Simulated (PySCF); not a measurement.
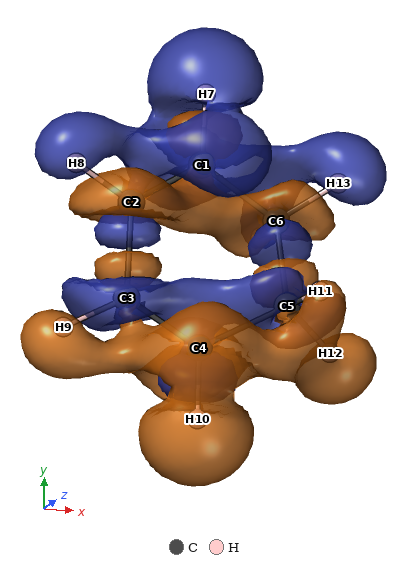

C6H8, SMILES `C1=CC=CCC1`. Change of the electron density in a uniform field of 0.21 V/Å, surfaces at ±0.0015 e/Å³ (orange: gain, blue: loss).

Computed with PySCF, PBE0/6-31G*, geometry: GFN2-xTB. No frequency check shows the geometry to be a minimum. A basis without diffuse functions makes polarisabilities too small.

The field was applied in both directions; the picture shows the one opposite to the script's first.

Question: Along which Cartesian direction does the field point?

Answer: Along +y: electrons gather on the −y side, against the field.

Question: What dipole is induced, and what polarisability does it imply?

Answer: The induced dipole is 0.68 D (along the field); α along this axis, from the fields in both directions, is 67 bohr³ (10.0 Å³).

The PySCF run behind this (14 atoms in its input) took 27 s on one thread of Arm Neoverse V2. The host was shared with other jobs.
